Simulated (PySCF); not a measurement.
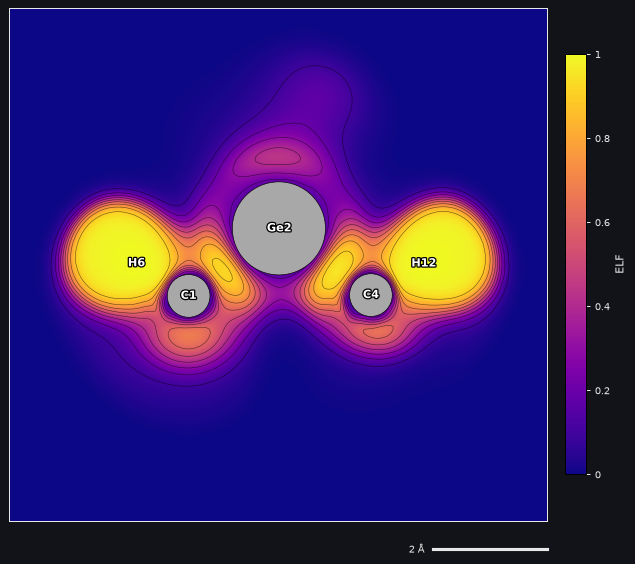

Figure. C$_{2}$H$_{8}$FGeP. ELF on the plane of atoms Ge2, C1 and H6. Grey discs cover the atomic cores.

Geometry: GFN2-xTB.

These are results of PBE0/def2-SVPD, SCF density, gas phase in PySCF, not measurements.

```yaml
atoms:
  - { symbol: C, position_ang: [-0.2566, 1.6602, -0.3912] }
  - { symbol: Ge, position_ang: [0.2003, -0.2668, -0.5739] }
  - { symbol: P, position_ang: [2.2292, -0.9194, 0.3309] }
  - { symbol: C, position_ang: [-1.2704, -1.3130, 0.3058] }
  - { symbol: F, position_ang: [-1.3682, -0.8749, 1.6132] }
  - { symbol: H, position_ang: [0.5266, 2.2905, -0.8038] }
  - { symbol: H, position_ang: [-0.3828, 1.9094, 0.6595] }
  - { symbol: H, position_ang: [-1.1847, 1.8775, -0.9101] }
  - { symbol: H, position_ang: [0.1352, -0.6519, -2.0484] }
  - { symbol: H, position_ang: [1.8536, -0.4733, 1.5901] }
  - { symbol: H, position_ang: [2.8324, 0.2928, 0.0201] }
  - { symbol: H, position_ang: [-1.0749, -2.3860, 0.3463] }
  - { symbol: H, position_ang: [-2.2443, -1.1444, -0.1564] }
```

Q: Read the bonding off the picture.

A:
- The plane passes through C, Ge and H nuclei.
- C–Ge (1.99 Å): the ELF peaks at about 0.90 in the valence shell of C, 0.7 Å from its nucleus, and is about 0.75 at the midpoint.
- C–H (1.09 Å): the ELF climbs to about 1 towards the hydrogen, as it does in any bond to H; an ordinary covalent bond to hydrogen.

The TDDFT PBE0/def2-SVPD run behind this (13 atoms in its input) took 65 s (wall time) on one thread of Arm Neoverse N1, with a peak memory of 0.74 GiB. The host was shared, so the time is rough.
